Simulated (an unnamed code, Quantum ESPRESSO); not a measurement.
**GaAs (111), zinc blende: biaxial strain and the free axis**

A thin film takes the in-plane lattice of its substrate and is free along the normal. How do the free axis and the stress follow the misfit? The strained cell has c along the film normal; unstrained it is a = 4.0038 Å, b = 4.0038 Å, c = 9.8073 Å, α = 90.00°, β = 90.00°, γ = 120.00°, with 6 atoms.

Calculated with Quantum ESPRESSO 7.5, PBEsol, GBRV 1.5 ultrasoft potentials, cutoff 680 eV, Fermi–Dirac smearing 0.02 eV, k-mesh 8×8×3, no spin polarisation, no spin-orbit coupling.

Relaxed positions at 0 %:

```csv
atom,x,y,z
As,0.0000,0.0000,0.7500
As,0.3333,0.6667,0.0833
As,0.6667,0.3333,0.4167
Ga,0.0000,0.0000,0.0000
Ga,0.3333,0.6667,0.3333
Ga,0.6667,0.3333,0.6667
```

```csv
ε∥ (%),a (Å),c (Å),ε⊥ (%),"σ (GPa, tension positive)"
−3,3.8837,9.9506,1.462,−5.47
−2,3.9237,9.9007,0.953,−3.53
−1,3.9638,9.8528,0.464,−1.71
0,4.0038,9.8073,0.000,−0.05
2,4.0839,9.7163,−0.927,2.87
3,4.1239,9.6750,−1.348,4.13
```

**Question.** Fit both responses and give the free strain and the stress at +1 %, a row left out above.

Least squares with y = y0 + y1 ε + y2 ε² (ε in %) gives ε⊥ = −0.009 + (−0.4687) ε + (0.0070) ε² and σ = −0.05 + (1.600) ε + (−0.069) ε² GPa. The linear terms put the ratio of free to applied strain at −0.469 and the biaxial modulus at 160 GPa.

At +1 % the free strain comes out as −0.471 %. The run itself gives −0.476 %, so the estimate misses by 0.005 %; the fitted rows themselves lie up to 0.009 % off the law.

The stress comes out as 1.48 GPa. The run itself gives 1.51 GPa, so the estimate misses by 0.03 GPa, more than the largest misfit of the fitted rows (0.01 GPa).

The negative ε² term means that the crystal stiffens in compression and softens in tension.

The same fit over all rows at other levels or in other programs gives the strain ratio = −0.461 with PBEsol (Quantum ESPRESSO, PseudoDojo) and −0.458 with PBEsol (unnamed code).

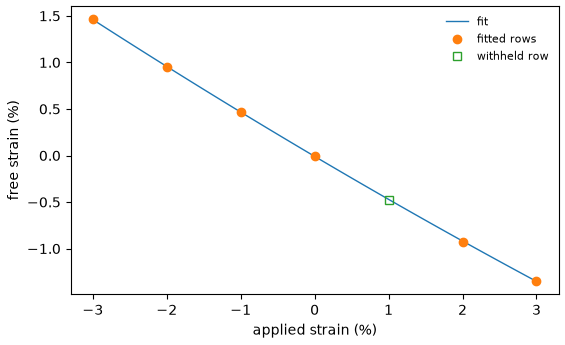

The fitted law, the rows behind it and the withheld row.

Measured cost of this study's runs, whether or not they are used above (PBEsol, GaAs), on shared hosts:

| program | run | atoms | k-mesh | cutoff | hardware | runs | wall time |
| --- | --- | --- | --- | --- | --- | --- | --- |
| unnamed code | cell relaxation | 2 | 9×9×9 | 600 eV | 8 threads of Arm Neoverse V1 | 1 | 3.2 s |
| unnamed code | cell relaxation and bands | 6 | 8×8×3 | 600 eV | 8 threads of Arm Neoverse V1 | 7 | 18 to 26 s each |

[Logs are printed without paths, hosts, clocks, repeated set-up lines and the standing remarks that a program may print on its own settings, such as how far it seeks lower states.]
